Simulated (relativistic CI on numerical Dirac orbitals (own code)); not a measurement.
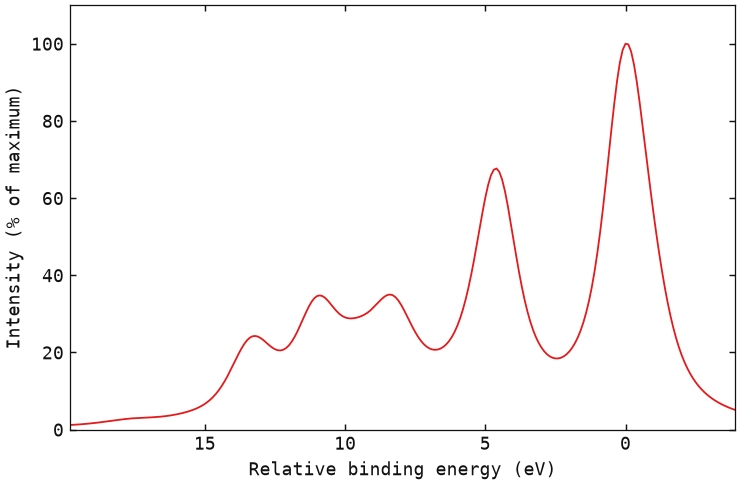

3s photoemission of nominal Ni⁴⁺ (d⁶) with U_dd = 7.1, U_pd = 7.9, 10Dq = 1.8 (ligand 0.7), V(eg) = 1.65, V(t2g) = −0.9 eV, final-state hopping scaled by 1. Charge-transfer multiplet model of a cubic metal–ligand cluster, up to 3 ligand holes (L), atomic integrals computed for Dirac–Coulomb–Breit ions and scaled by 0.8, 300 K, Voigt broadening (Lorentzian 1.4 eV, Gaussian 0.8 eV). Energies are counted from the highest peak in the lower part of the range.

> Estimate the charge-transfer energy Δ and the make-up of the ground state.

Δ = 1.9 eV, below U_dd, on the charge-transfer side of the Zaanen–Sawatzky–Allen scheme. The ground state is 57 % d⁶, 39 % d⁷L and 3 % d⁸L², with 6.46 d electrons and S = 0.22. The main maxima lie at 0.0 eV (100), 4.6 eV (68), 8.4 eV (35), 10.9 eV (35) and 13.2 eV (24), heights in % of the largest.

Note: exchange splitting of an s hole is too large without intra-shell correlation.
